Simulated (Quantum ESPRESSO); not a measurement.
# 1T-PtSSe, 1 layer: a series in biaxial strain, part 4 of 7

Aim: how the results for 1T-PtSSe, 1 layer change with biaxial strain.

Quantum ESPRESSO 7.5; plane-wave DFT, PBE, GBRV ultrasoft pseudopotentials.

So far. Step 2 (Relaxing cell and ions of the reference):  The last row is no step: it is a fresh SCF in the final cell with a new plane-wave basis, +0 meV from the row before. Step 3 (Relaxing the ions, -4 %): The relaxation lowers the energy by 33 meV an atom.

## 6. Bands along a path, -4 %

Bands along a path place the edges.

The input, m0.bands.in:

```
&control
  prefix = 'm0.bands'
  outdir = './out'
  pseudo_dir = './pseudo'
  calculation = 'bands'
  tefield = .true.
  dipfield = .true.
/
&system
  ibrav = 0
  nat = 3
  ntyp = 3
  ecutwfc = 40
  ecutrho = 200
  occupations = 'smearing'
  smearing = 'fd'
  degauss = 0.002
  edir = 3
  emaxpos = 0.97
  eopreg = 0.04
  eamp = 0.0
  nbnd = 20
/
&electrons
  conv_thr = 1e-07
  mixing_beta = 0.4
  electron_maxstep = 120
  mixing_mode = 'plain'
/
ATOMIC_SPECIES
  Se  78.9710  se_pbe_v1.uspp.F.UPF
  Pt  195.0840  pt_pbe_v1.4.uspp.F.UPF
  S   32.0600  s_pbe_v1.4.uspp.F.UPF
CELL_PARAMETERS angstrom
  3.51168287232000 0.00000000000000 0.00000000000000
  -1.75584143616000 3.04120657728000 0.00000000000000
  0.00000000000000 0.00000000000000 17.12240764700000
ATOMIC_POSITIONS crystal
  Se  0.666666666700 0.333333333300 0.422517124300
  Pt  0.000000000000 0.000000000000 0.506237514600
  S   0.333333333300 0.666666666700 0.580985616900
K_POINTS crystal_b
4
  0.0000000000 0.0000000000 0.0000000000 12
  0.5000000000 0.0000000000 0.0000000000 12
  0.3333333333 0.3333333333 0.0000000000 12
  0.0000000000 0.0000000000 0.0000000000 1
```

Started as:

```console
$ cp -r out/m0.scf.save out/m0.bands.save
$ cp out/m0.scf.xml out/m0.bands.xml
$ OMP_NUM_THREADS=1 mpirun -n 8 pw.x -nk 8 -in m0.bands.in > m0.bands.out
```

Log:

```text
[banner, memory and clock lines left out]
Program PWSCF v.7.5 starts

          URL

     Presently no symmetry can be used with electric field

     Atomic positions and unit cell read from directory:
     ./out/m0.bands.save/

     G-vector sticks info

     bravais-lattice index     =            0
     lattice parameter (alat)  =       6.6361  a.u.
     unit-cell volume          =    1234.0213 (a.u.)^3
     number of atoms/cell      =            3
     number of atomic types    =            3
     number of electrons       =        28.00
     number of Kohn-Sham states=           20
     kinetic-energy cutoff     =      40.0000  Ry
     charge density cutoff     =     200.0000  Ry
     Exchange-correlation=  SLA  PW   PBX  PBC
                           (   1   4   3   4   0   0   0)

     celldm(1)=   6.636119  celldm(2)=   0.000000  celldm(3)=   0.000000
     celldm(4)=   0.000000  celldm(5)=   0.000000  celldm(6)=   0.000000

     crystal axes: (cart. coord. in units of alat)
               a(1) = (   1.000000   0.000000   0.000000 )
               a(2) = (  -0.500000   0.866025   0.000000 )
               a(3) = (   0.000000   0.000000   4.875841 )

     reciprocal axes: (cart. coord. in units 2 pi/alat)
               b(1) = (  1.000000  0.577350 -0.000000 )
               b(2) = (  0.000000  1.154701  0.000000 )
               b(3) = (  0.000000 -0.000000  0.205093 )

     PseudoPot. # 1 for Se read from file:
     ./pseudo/se_pbe_v1.uspp.F.UPF
     Pseudo is Ultrasoft + core correction, Zval =  6.0
     Generated by new atomic code, or converted to UPF format
     Using radial grid of  877 points,  6 beta functions with:
                l(1) =   0
                l(2) =   0
                l(3) =   1
                l(4) =   1
                l(5) =   2
                l(6) =   2
     Q(r) pseudized with  8 coefficients,  rinner =    1.300   1.300   1.300
                                                       1.300   1.300

     PseudoPot. # 2 for Pt read from file:
     ./pseudo/pt_pbe_v1.4.uspp.F.UPF
     Pseudo is Ultrasoft + core correction, Zval = 16.0
     Generated by new atomic code, or converted to UPF format
     Using radial grid of  985 points,  6 beta functions with:
                l(1) =   0
                l(2) =   0
                l(3) =   1
                l(4) =   1
                l(5) =   2
                l(6) =   2
     Q(r) pseudized with  8 coefficients,  rinner =    1.300   1.300   1.300
                                                       1.300   1.300

     PseudoPot. # 3 for S  read from file:
     ./pseudo/s_pbe_v1.4.uspp.F.UPF
     Pseudo is Ultrasoft + core correction, Zval =  6.0
     Generated by new atomic code, or converted to UPF format
     Using radial grid of  907 points,  6 beta functions with:
                l(1) =   0
                l(2) =   0
                l(3) =   1
                l(4) =   1
                l(5) =   2
                l(6) =   2
     Q(r) pseudized with  8 coefficients,  rinner =    1.300   1.300   1.300
                                                       1.300   1.300

     atomic species   valence    mass     pseudopotential
     Se                6.00    78.97100     Se( 1.00)
     Pt               16.00   195.08400     Pt( 1.00)
     S                 6.00    32.06000     S ( 1.00)

     No symmetry found

   Cartesian axes

     site n.     atom                  positions (alat units)
         1        Se     tau(   1) = (   0.5000000   0.2886751   2.0601264  )
         2        Pt     tau(   2) = (   0.0000000   0.0000000   2.4683337  )
         3        S      tau(   3) = (  -0.0000000   0.5773503   2.8327935  )

     number of k points=    37  Fermi-Dirac smearing, width (Ry)=  0.0020
                       cart. coord. in units 2pi/alat
        k(    1) = (   0.0000000   0.0000000   0.0000000), wk =   0.0540541
        k(    2) = (   0.0416667   0.0240563   0.0000000), wk =   0.0540541
        k(    3) = (   0.0833333   0.0481125   0.0000000), wk =   0.0540541
        k(    4) = (   0.1250000   0.0721688   0.0000000), wk =   0.0540541
        k(    5) = (   0.1666667   0.0962250   0.0000000), wk =   0.0540541
        k(    6) = (   0.2083333   0.1202813   0.0000000), wk =   0.0540541
        k(    7) = (   0.2500000   0.1443376   0.0000000), wk =   0.0540541
        k(    8) = (   0.2916667   0.1683938   0.0000000), wk =   0.0540541
        k(    9) = (   0.3333333   0.1924501   0.0000000), wk =   0.0540541
        k(   10) = (   0.3750000   0.2165064   0.0000000), wk =   0.0540541
        k(   11) = (   0.4166667   0.2405626   0.0000000), wk =   0.0540541
        k(   12) = (   0.4583333   0.2646189   0.0000000), wk =   0.0540541
        k(   13) = (   0.5000000   0.2886751   0.0000000), wk =   0.0540541
        k(   14) = (   0.4861111   0.3127314   0.0000000), wk =   0.0540541
        k(   15) = (   0.4722222   0.3367877   0.0000000), wk =   0.0540541
        k(   16) = (   0.4583333   0.3608439   0.0000000), wk =   0.0540541
        k(   17) = (   0.4444444   0.3849002   0.0000000), wk =   0.0540541
        k(   18) = (   0.4305556   0.4089564   0.0000000), wk =   0.0540541
        k(   19) = (   0.4166667   0.4330127   0.0000000), wk =   0.0540541
        k(   20) = (   0.4027778   0.4570690   0.0000000), wk =   0.0540541
        k(   21) = (   0.3888889   0.4811252   0.0000000), wk =   0.0540541
        k(   22) = (   0.3750000   0.5051815   0.0000000), wk =   0.0540541
        k(   23) = (   0.3611111   0.5292377   0.0000000), wk =   0.0540541
        k(   24) = (   0.3472222   0.5532940   0.0000000), wk =   0.0540541
        k(   25) = (   0.3333333   0.5773503   0.0000000), wk =   0.0540541
        k(   26) = (   0.3055556   0.5292377   0.0000000), wk =   0.0540541
        k(   27) = (   0.2777778   0.4811252   0.0000000), wk =   0.0540541
        k(   28) = (   0.2500000   0.4330127   0.0000000), wk =   0.0540541
        k(   29) = (   0.2222222   0.3849002   0.0000000), wk =   0.0540541
        k(   30) = (   0.1944444   0.3367877   0.0000000), wk =   0.0540541
        k(   31) = (   0.1666667   0.2886751   0.0000000), wk =   0.0540541
        k(   32) = (   0.1388889   0.2405626   0.0000000), wk =   0.0540541
        k(   33) = (   0.1111111   0.1924501   0.0000000), wk =   0.0540541
        k(   34) = (   0.0833333   0.1443376   0.0000000), wk =   0.0540541
        k(   35) = (   0.0555556   0.0962250   0.0000000), wk =   0.0540541
        k(   36) = (   0.0277778   0.0481125   0.0000000), wk =   0.0540541
        k(   37) = (   0.0000000   0.0000000   0.0000000), wk =   0.0540541

     Dense  grid:    58783 G-vectors     FFT dimensions: (  30,  30, 150)

[...]
-53.7139 -53.6838 -53.6771 -14.5695 -13.1916  -6.2854  -5.8734  -5.8298
    -4.7172  -4.0078  -3.0301  -1.4946  -0.9728  -0.8256   0.7597   1.8930
     4.7104   5.4297   5.8552   5.9676

          k = 0.2500 0.1443 0.0000 (  5276 PWs)   bands (ev):

   -53.7135 -53.6868 -53.6779 -14.3657 -13.1838  -6.2914  -5.8156  -5.6594
    -5.0734  -3.9923  -3.1429  -1.6279  -1.1326  -0.9761   0.7554   1.8581
     4.9673   5.3599   5.8915   6.2329

          k = 0.2917 0.1684 0.0000 (  5268 PWs)   bands (ev):

   -53.7130 -53.6899 -53.6787 -14.1492 -13.1728  -6.3316  -5.7768  -5.6541
    -5.1968  -3.9199  -3.2109  -1.9457  -1.2778  -1.1877   0.9305   1.8623
     4.8524   5.4585   6.1516   6.5082

          k = 0.3333 0.1925 0.0000 (  5254 PWs)   bands (ev):

   -53.7126 -53.6928 -53.6794 -13.9366 -13.1554  -6.5068  -5.7592  -5.7430
    -5.0367  -3.7867  -3.2379  -2.3355  -1.4460  -1.4387   1.1901   1.8916
     4.5467   5.7968   6.2934   6.6272

          k = 0.3750 0.2165 0.0000 (  5262 PWs)   bands (ev):

   -53.7122 -53.6953 -53.6800 -13.7500 -13.1267  -6.7984  -5.7582  -5.6797
    -4.8642  -3.5995  -3.2265  -2.6864  -1.7333  -1.6480   1.4606   1.9303
     4.3125   5.9070   6.3598   6.9055

          k = 0.4167 0.2406 0.0000 (  5250 PWs)   bands (ev):

   -53.7119 -53.6972 -53.6805 -13.6127 -13.0847  -7.0757  -5.7653  -5.5261
    -4.7784  -3.3739  -3.2239  -2.8682  -2.0300  -1.9078   1.6888   1.9659
     4.1767   5.7039   6.7101   7.1893

          k = 0.4583 0.2646 0.0000 (  5256 PWs)   bands (ev):

   -53.7118 -53.6984 -53.6808 -13.5353 -13.0416  -7.2654  -5.7729  -5.3445
    -4.8117  -3.2994  -3.1409  -2.7669  -2.3051  -2.1996   1.8381   1.9903
     4.1224   5.5432   6.9202   7.5207

          k = 0.5000 0.2887 0.0000 (  5266 PWs)   bands (ev):

   -53.7117 -53.6988 -53.6809 -13.5115 -13.0227  -7.3325  -5.7760  -5.2389
    -4.8718  -3.3375  -3.0096  -2.5755  -2.4504  -2.4378   1.8894   1.9989
     4.1113   5.4853   6.9552   7.8248

          k = 0.4861 0.3127 0.0000 (  5260 PWs)   bands (ev):

   -53.7117 -53.6988 -53.6810 -13.5076 -13.0230  -7.3234  -5.7862  -5.2335
    -4.8618  -3.3793  -3.0082  -2.6522  -2.5264  -2.2642   1.8778   1.9628
     4.1404   5.5355   6.9780   7.8366

          k = 0.4722 0.3368 0.0000 (  5258 PWs)   bands (ev):

   -53.7117 -53.6986 -53.6814 -13.4961 -13.0238  -7.2963  -5.8142  -5.2188
    -4.8337  -3.4943  -3.0237  -2.7950  -2.4830  -2.0910   1.8067   1.9012
     4.2241   5.6753   7.0473   7.8712

          k = 0.4583 0.3608 0.0000 (  5266 PWs)   bands (ev):

   -53.7117 -53.6983 -53.6819 -13.4775 -13.0250  -7.2512  -5.8541  -5.1981
    -4.7932  -3.6664  -3.0853  -2.8785  -2.4091  -1.9371   1.6492   1.8654
     4.3530   5.8772   7.1663   7.9170

          k = 0.4444 0.3849 0.0000 (  5280 PWs)   bands (ev):

   -53.7116 -53.6980 -53.6827 -13.4528 -13.0265  -7.1888  -5.8993  -5.1765
    -4.7485  -3.8744  -3.1721  -2.9173  -2.3190  -1.8066   1.4605   1.8272
     4.5145   6.1097   7.3365   7.8850

          k = 0.4306 0.4090 0.0000 (  5276 PWs)   bands (ev):

   -53.7116 -53.6975 -53.6836 -13.4233 -13.0279  -7.1097  -5.9446  -5.1623
    -4.7103  -4.0872  -3.2538  -2.9459  -2.2222  -1.7009   1.2708   1.7797
     4.6935   6.3469   7.5514   7.7587

          k = 0.4167 0.4330 0.0000 (  5272 PWs)   bands (ev):

   -53.7115 -53.6969 -53.6846 -13.3907 -13.0289  -7.0148  -5.9864  -5.1740
    -4.6931  -4.2616  -3.3257  -2.9744  -2.1259  -1.6198   1.0996   1.7220
     4.8729   6.5757   7.6143   7.7907

          k = 0.4028 0.4571 0.0000 (  5278 PWs)   bands (ev):

   -53.7115 -53.6962 -53.6858 -13.3574 -13.0289  -6.9053  -6.0220  -5.2439
    -4.7010  -4.3537  -3.3902  -3.0041  -2.0360  -1.5624   0.9609   1.6547
     5.0353   6.7935   7.4898   8.0283

          k = 0.3889 0.4811 0.0000 (  5272 PWs)   bands (ev):

   -53.7114 -53.6955 -53.6870 -13.3258 -13.0274  -6.7829  -6.0501  -5.3895
    -4.7013  -4.3741  -3.4499  -3.0342  -1.9564  -1.5271   0.8630   1.5802
     5.1656   7.0019   7.4047   8.2504

          k = 0.3750 0.5052 0.0000 (  5270 PWs)   bands (ev):

   -53.7114 -53.6946 -53.6883 -13.2986 -13.0242  -6.6498  -6.0700  -5.5824
    -4.6759  -4.3663  -3.5058  -3.0633  -1.8888  -1.5117   0.8080   1.5030
     5.2556   7.1998   7.3672   8.4527

          k = 0.3611 0.5292 0.0000 (  5274 PWs)   bands (ev):

   -53.7113 -53.6937 -53.6895 -13.2781 -13.0195  -6.5094  -6.0821  -5.7849
    -4.6373  -4.3536  -3.5552  -3.0895  -1.8334  -1.5131   0.7901   1.4306
     5.3066   7.3746   7.3774   8.6141

          k = 0.3472 0.5533 0.0000 (  5262 PWs)   bands (ev):

   -53.7113 -53.6928 -53.6907 -13.2656 -13.0147  -6.3700  -6.0916  -5.9648
    -4.6024  -4.3446  -3.5920  -3.1093  -1.7916  -1.5253   0.7949   1.3754
     5.3280   7.4175   7.5017   8.5037

          k = 0.3333 0.5774 0.0000 (  5271 PWs)   bands (ev):

   -53.7113 -53.6918 -53.6917 -13.2615 -13.0125  -6.2819  -6.1219  -6.0403
    -4.5875  -4.3415  -3.6065  -3.1174  -1.7733  -1.5346   0.8012   1.3537
     5.3325   7.4642   7.5255   8.4214

          k = 0.3056 0.5292 0.0000 (  5265 PWs)   bands (ev):

   -53.7113 -53.6935 -53.6897 -13.2782 -13.0260  -6.4650  -6.0526  -5.8562
    -4.6533  -4.3621  -3.5364  -3.0717  -1.8653  -1.4730   0.7631   1.4382
     5.3329   7.1447   7.6602   8.5251

          k = 0.2778 0.4811 0.0000 (  5261 PWs)   bands (ev):

   -53.7115 -53.6944 -53.6875 -13.3362 -13.0668  -6.5786  -6.0148  -5.5901
    -4.7994  -4.4457  -3.3354  -2.9217  -2.0698  -1.3361   0.6935   1.5988
     5.3634   6.7189   7.7182   8.0136

          k = 0.2500 0.4330 0.0000 (  5267 PWs)   bands (ev):

   -53.7117 -53.6944 -53.6854 -13.4588 -13.1133  -6.5477  -5.9986  -5.3963
    -4.9200  -4.5766  -3.0466  -2.7539  -2.2175  -1.1850   0.6531   1.7000
     5.4450   6.3850   7.2061   7.9729

          k = 0.2222 0.3849 0.0000 (  5277 PWs)   bands (ev):

   -53.7121 -53.6934 -53.6834 -13.6531 -13.1455  -6.3943  -6.0259  -5.3395
    -4.9293  -4.6994  -2.8450  -2.6691  -2.0438  -1.0495   0.6666   1.6702
     5.5746   6.1334   6.6765   7.5809

          k = 0.1944 0.3368 0.0000 (  5265 PWs)   bands (ev):

   -53.7125 -53.6914 -53.6815 -13.8954 -13.1650  -6.1855  -6.0796  -5.4080
    -4.8724  -4.7313  -2.9892  -2.2768  -1.7149  -0.9462   0.7540   1.5135
     5.6453   5.9330   6.2907   7.0795

          k = 0.1667 0.2887 0.0000 (  5269 PWs)   bands (ev):

   -53.7130 -53.6887 -53.6798 -14.1562 -13.1776  -6.1811  -5.9635  -5.5501
    -4.7893  -4.6304  -3.0740  -1.8650  -1.4213  -0.8784   0.9309   1.3022
     5.3361   5.9628   6.0987   6.6122

          k = 0.1389 0.2406 0.0000 (  5267 PWs)   bands (ev):

   -53.7136 -53.6856 -53.6783 -14.4109 -13.1868  -6.2308  -5.8983  -5.7242
    -4.5882  -4.4677  -3.0642  -1.5522  -1.1802  -0.8343   1.0620   1.2728
     4.9567   5.6704   6.1698   6.3622

          k = 0.1111 0.1925 0.0000 (  5287 PWs)   bands (ev):

   -53.7141 -53.6824 -53.6771 -14.6406 -13.1944  -6.2539  -5.9641  -5.8757
    -4.3159  -4.2778  -2.9569  -1.4798  -0.9436  -0.7925   1.0714   1.5785
     4.6137   5.3849   5.7938   6.5944

          k = 0.0833 0.1443 0.0000 (  5299 PWs)   bands (ev):

   -53.7145 -53.6794 -53.6761 -14.8318 -13.2009  -6.2663  -6.0856  -5.9728
    -4.1107  -4.0605  -2.7622  -1.5533  -0.8332  -0.7335   1.3057   1.8890
     4.3199   5.1417   5.4501   6.3402

          k = 0.0556 0.0962 0.0000 (  5313 PWs)   bands (ev):

   -53.7149 -53.6770 -53.6755 -14.9746 -13.2062  -6.3194  -6.1317  -6.0465
    -3.9550  -3.9101  -2.5476  -1.6430  -0.7943  -0.7177   1.7192   2.1300
     4.0798   4.9544   5.1625   5.8487

          k = 0.0278 0.0481 0.0000 (  5307 PWs)   bands (ev):

   -53.7151 -53.6754 -53.6750 -15.0627 -13.2097  -6.3852  -6.1198  -6.0942
    -3.8499  -3.8348  -2.4170  -1.6737  -0.7616  -0.7351   2.1341   2.2739
     3.9105   4.8293   4.9676   5.4324

          k = 0.0000 0.0000 0.0000 (  5309 PWs)   bands (ev):

   -53.7152 -53.6749 -53.6749 -15.0925 -13.2109  -6.4108  -6.1107  -6.1107
    -3.8125  -3.8125  -2.3844  -1.6692  -0.7455  -0.7455   2.3200   2.3200
     3.8471   4.7806   4.8977   5.2585

     XML data file, pseudopotentials, collected wavefunctions

                                        0.00s GPU  (     270 calls)
[key lines of the parts left out:]
Dipole field         -0.0008 Ry au,
```

It took 16 s on 8 MPI ranks of Arm Neoverse V1, shared host; peak memory 0.69 GiB; 2.1 min of CPU time.

Numbers from this step:

```
valence top, on the run's zero       : -0.7136 eV
conduction bottom, on the run's zero : 0.6531 eV
gap by band count                    : 1.367 eV
```

Band numbers count within the set of bands kept for display. Electronic bands along the path, in eV, zero at the highest filled level of the SCF mesh; v1 is the highest filled band, c1 the lowest empty one:

| point | v4 | v3 | v2 | v1 | c1 | c2 | c3 | c4 |
| --- | --- | --- | --- | --- | --- | --- | --- | --- |
| Γ | -1.66 | -0.95 | -0.03 | -0.03 | 3.04 | 3.04 | 4.57 | 5.50 |
| M | -2.29 | -1.85 | -1.73 | -1.72 | 2.61 | 2.72 | 4.83 | 6.21 |
| K | -2.89 | -2.40 | -1.05 | -0.81 | 1.52 | 2.07 | 6.05 | 8.18 |
| Γ | -1.66 | -0.95 | -0.03 | -0.03 | 3.04 | 3.04 | 4.57 | 5.50 |

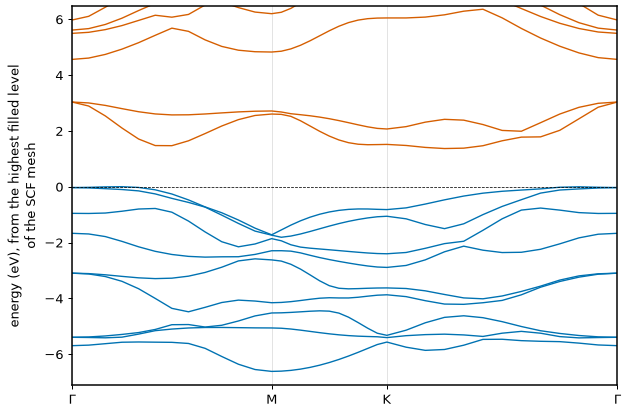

Electronic bands along the path; lines of filled and empty bands in two colours.

Along this path the valence top lies between Γ and M and the conduction bottom between K and Γ.

(Part 4 of 7 ends here.)

[Logs are printed without paths, hosts, clocks, repeated set-up lines and the standing remarks that a program may print on its own settings, such as how far it seeks lower states.]

[Hosts, paths, dates, database ids (printed as entryN), source tags and the programs' standing remarks are cut or masked in the printed files.]

[Maps of the electrostatic potential energy from the unnamed code leave out the sawtooth potential of an applied field or a dipole correction, so their vacuum need not be flat; planar profiles and work functions include it.]
